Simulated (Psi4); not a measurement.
# C4H8O (2-butanone) at BLYP/6-31G(d) (spherical functions)

What is the energy change on altering one bond length of C4H8O (2-butanone) at BLYP/6-31G* (spherical functions)? Input form: a Python script.

Program for the calculation: Psi4 1.11.

## Step 1: The system as given

C4H8O: 13 atoms, total charge 0, spin state singlet. SMILES: `CCC(C)=O`. Geometry: relaxed at PBE0-D4/def2-TZVP. This is one conformer, not always the lowest.

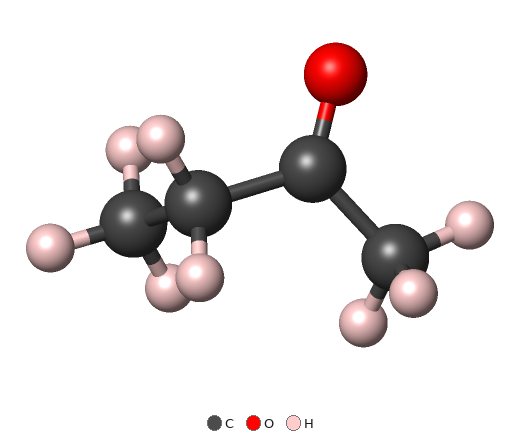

The structure, seen from a chosen angle (carbon dark grey, oxygen red, hydrogen pink).

## Step 2: Energy and forces at BLYP/6-31G(d) (spherical functions)

File job.py:

```python
import psi4

psi4.set_memory(1600000000)
psi4.set_num_threads(1)
psi4.set_output_file('c4h8o.out', False)

m = psi4.geometry("""
0 1
C     -1.145600     1.128600    -0.438000
C      0.104000     0.866600     0.400200
C      0.917600    -0.253800    -0.206600
C      0.580900    -1.652300     0.236700
O      1.778900    -0.032900    -1.021800
H     -1.729800     1.946300    -0.012200
H     -0.871200     1.401500    -1.458700
H     -1.791800     0.248500    -0.484700
H     -0.181700     0.612400     1.425300
H      0.731300     1.759600     0.423400
H     -0.499800    -1.816400     0.230900
H      0.914800    -1.787200     1.270500
H      1.077500    -2.382200    -0.399800
symmetry c1
no_reorient
no_com
""")

options = {'basis': '6-31G*', 'puream': True, 'e_convergence': 1e-09, 'd_convergence': 1e-08, 'scf_type': 'pk', 'dft_radial_points': 99, 'dft_spherical_points': 590}
psi4.set_options(options)

e_tot, wfn = psi4.gradient('BLYP', return_wfn=True)
print('gradient / Eh bohr^-1')
print(e_tot.np.round(6))
print(f'energy = {wfn.energy():.10f} Eh')
for k, v in sorted(psi4.core.scalar_variables().items()):
    print(f'{k:45s} {v:18.10f}')
```

Started as:

```
$ python job.py
```

c4h8o.out:

```text
[...]
  Running in c1 symmetry.
[...]
  Nuclear repulsion =  176.998044709955309
[...]
  Multiplicity = 1
[...]
  Nalpha       = 20
  Nbeta        = 20
[...]
    Number of basis functions: 86
[...]
   @RKS iter   1:  -231.79801259537331   -1.06418e-01   1.20467e-02 DIIS/ADIIS
[...]
   @RKS iter  13:  -232.34766754250631   -1.08002e-12   2.63151e-09 DIIS
[...]
    Orbital Energies [Eh]
    ---------------------
    Doubly Occupied:
       1A    -18.772931     2A     -9.993705     3A     -9.916690
       4A     -9.914976     5A     -9.912893     6A     -0.935405
       7A     -0.706204     8A     -0.654082     9A     -0.570498
      10A     -0.460932    11A     -0.411009    12A     -0.402207
      13A     -0.388078    14A     -0.353075    15A     -0.351770
      16A     -0.333174    17A     -0.315084    18A     -0.301590
      19A     -0.290472    20A     -0.182349
[...]
  @RKS Final Energy:  -232.34766754250631
   => Energetics <=
    Nuclear Repulsion Energy =            176.9980447099553089
    One-Electron Energy =                -664.4705724382662311
    Two-Electron Energy =                 288.3488775307029073
    DFT Exchange-Correlation Energy =     -33.2240173448983143
    Empirical Dispersion Energy =           0.0000000000000000
    VV10 Nonlocal Energy =                  0.0000000000000000
    Total Energy =                       -232.3476675425063149
[...]
 Multipole Moments:
 ------------------------------------------------------------------------------------
     Multipole            Electronic (a.u.)      Nuclear  (a.u.)        Total (a.u.)
 ------------------------------------------------------------------------------------
 L = 1.  Multiply by 2.5417464519 to convert [e a0] to [Debye]
 Dipole X            :        -28.4021295           27.6313864           -0.7707431
 Dipole Y            :         -0.6162892            0.4798015           -0.1364877
 Dipole Z            :         14.3120470          -13.6549720            0.6570750
 Magnitude           :                                                    1.0219693
[...]
  -Total Gradient:
     Atom            X                  Y                   Z
    ------   -----------------  -----------------  -----------------
       1        0.004745110052    -0.002127178935     0.002091601887
       2       -0.000726409505    -0.002835937145    -0.005842899984
       3        0.014747751235     0.004249145601    -0.015707257250
       4        0.002088757128     0.005837083051    -0.002179475799
       5       -0.029171303058    -0.007634829690     0.027866200844
       6        0.004327172392    -0.005464349681    -0.002332554249
       7       -0.001328197594    -0.001791063785     0.006689003297
       8        0.004511777820     0.005376070591     0.000606079349
       9        0.002243376279     0.000487061704    -0.007040286184
      10       -0.003561741799    -0.006087089298    -0.000615807220
      11        0.006970128308     0.002554643107    -0.000370473411
      12       -0.001844271529     0.002231835104    -0.006942727968
[...]
```

On the terminal:

```text
gradient / Eh bohr^-1
[[ 0.004745 -0.002127  0.002092]
 [-0.000726 -0.002836 -0.005843]
 [ 0.014748  0.004249 -0.015707]
 [ 0.002089  0.005837 -0.002179]
 [-0.029171 -0.007635  0.027866]
 [ 0.004327 -0.005464 -0.002333]
 [-0.001328 -0.001791  0.006689]
 [ 0.004512  0.005376  0.000606]
 [ 0.002243  0.000487 -0.00704 ]
 [-0.003562 -0.006087 -0.000616]
 [ 0.00697   0.002555 -0.00037 ]
 [-0.001844  0.002232 -0.006943]
 [-0.003005  0.005211  0.003784]]
energy = -232.3476675425 Eh
CURRENT ENERGY                                   -232.3476675425
CURRENT REFERENCE ENERGY                         -232.3476675425
DD SOLVATION ENERGY                                 0.0000000000
DFT FUNCTIONAL TOTAL ENERGY                      -232.3476675425
DFT TOTAL ENERGY                                 -232.3476675425
DFT VV10 ENERGY                                     0.0000000000
DFT XC ENERGY                                     -33.2240173449
GRID ELECTRONS ALPHA                               19.9999995749
GRID ELECTRONS BETA                                19.9999995749
GRID ELECTRONS TOTAL                               39.9999991498
NUCLEAR REPULSION ENERGY                          176.9980447100
ONE-ELECTRON ENERGY                              -664.4705724383
PCM POLARIZATION ENERGY                             0.0000000000
PE ENERGY                                           0.0000000000
SCF ITERATION ENERGY                             -232.3476675425
SCF ITERATIONS                                     13.0000000000
SCF TOTAL ENERGY                                 -232.3476675425
TWO-ELECTRON ENERGY                               288.3488775307
XC GRID RADIAL POINTS                              99.0000000000
XC GRID SPHERICAL POINTS                          590.0000000000
XC GRID TOTAL POINTS                           707257.0000000000
```

Wall time 40 s (1 thread of Intel Xeon Platinum 8488C (Sapphire Rapids), shared host); peak memory 0.87 GiB.

## Step 3: The distorted shape: the energy at BLYP/6-31G(d) (spherical functions)

File c4h8o.py:

```python
import psi4

psi4.set_memory(1600000000)
psi4.set_num_threads(1)
psi4.core.set_output_file('c4h8o.out', False)

mol = psi4.geometry("""
0 1
C     -1.520461     1.207196    -0.689447
C      0.104000     0.866600     0.400200
C      0.917600    -0.253800    -0.206600
C      0.580900    -1.652300     0.236700
O      1.778900    -0.032900    -1.021800
H     -2.104661     2.024896    -0.263647
H     -1.246061     1.480096    -1.710147
H     -2.166661     0.327096    -0.736147
H     -0.181700     0.612400     1.425300
H      0.731300     1.759600     0.423400
H     -0.499800    -1.816400     0.230900
H      0.914800    -1.787200     1.270500
H      1.077500    -2.382200    -0.399800
symmetry c1
no_reorient
no_com
""")

psi4.set_options({
    'puream': True,
    'e_convergence': 1e-09,
    'd_convergence': 1e-08,
    'scf_type': 'pk',
    'dft_radial_points': 99,
    'dft_spherical_points': 590,
})

e, wfn = psi4.energy("blyp/6-31G*", return_wfn=True)
psi4.oeprop(wfn, "MAYER_INDICES", "DIPOLE", "QUADRUPOLE")
print('E =', round(e, 9))
```

Started as:

```
$ python c4h8o.py
```

c4h8o.out:

```text
[...]
  Running in c1 symmetry.
[...]
  Nuclear repulsion =  169.255224150216549
[...]
  Multiplicity = 1
[...]
  Nalpha       = 20
  Nbeta        = 20
[...]
    Number of basis functions: 86
[...]
   @RKS iter   1:  -231.82099934715160   -4.34548e-01   1.12982e-02 ADIIS/DIIS
[...]
   @RKS iter  13:  -232.30546681120114   -6.19593e-12   3.44799e-09 DIIS
[...]
    Orbital Energies [Eh]
    ---------------------
    Doubly Occupied:
       1A    -18.770335     2A     -9.993541     3A     -9.938487
       4A     -9.936547     5A     -9.910794     6A     -0.932865
       7A     -0.678844     8A     -0.630782     9A     -0.592325
      10A     -0.453518    11A     -0.396257    12A     -0.387816
      13A     -0.383079    14A     -0.350449    15A     -0.348738
      16A     -0.326820    17A     -0.318892    18A     -0.309721
      19A     -0.265392    20A     -0.181598
[...]
  @RKS Final Energy:  -232.30546681120114
   => Energetics <=
    Nuclear Repulsion Energy =            169.2552241502165487
    One-Electron Energy =                -649.1015905729556152
    Two-Electron Energy =                 280.6423152581320437
    DFT Exchange-Correlation Energy =     -33.1014156465941625
    Empirical Dispersion Energy =           0.0000000000000000
    VV10 Nonlocal Energy =                  0.0000000000000000
    Total Energy =                       -232.3054668112011427
[...]
 Multipole Moments:
 ------------------------------------------------------------------------------------
     Multipole            Electronic (a.u.)      Nuclear  (a.u.)        Total (a.u.)
 ------------------------------------------------------------------------------------
 L = 1.  Multiply by 2.5417464519 to convert [e a0] to [Debye]
 Dipole X            :        -22.1149116           21.2559248           -0.8589868
 Dipole Y            :         -1.9221774            1.8165257           -0.1056518
 Dipole Z            :         18.5380553          -17.9314657            0.6065896
 Magnitude           :                                                    1.0568688
 L = 2.  Multiply by 1.3450342976 to convert [e a0^2] to [Debye ang]
 Quadrupole XX       :       -239.2946859          213.6223864          -25.6722995
 Quadrupole XY       :         95.8112928          -96.5250611           -0.7137683
[...]
```

The script printed:

```text
E = -232.305466811
```

Wall time 26 s (1 thread of Intel Xeon Platinum 8488C (Sapphire Rapids), shared host); peak memory 1.1 GiB.

## Step 4: Summary of results

At BLYP/6-31G* (spherical functions):

```
                                                         quantity          value
                                        first shape: total energy  -232.34767 Eh
                                       first shape: dipole moment         2.60 D
                                         first shape: HOMO energy       -4.96 eV
                                         first shape: LUMO energy       -0.93 eV
                                       first shape: HOMO–LUMO gap        4.03 eV
                            first shape: largest force on an atom     2.111 eV/Å
                                    distorted shape: total energy  -232.30547 Eh
                                   distorted shape: dipole moment         2.69 D
                                     distorted shape: HOMO energy       -4.94 eV
                                     distorted shape: LUMO energy       -1.35 eV
                                   distorted shape: HOMO–LUMO gap        3.59 eV
energy change with the C1–C2 bond stretched from 1.527 to 1.985 Å       1.148 eV
```

**Reading.** With the C1–C2 bond stretched from 1.527 to 1.985 Å the energy rises by 1.15 eV (111 kJ/mol). The first shape isn't relaxed at this level, so the change isn't measured from a minimum. The largest force (first shape) is 2.11 eV/Å: the shape isn't a stationary point for this species at this level.
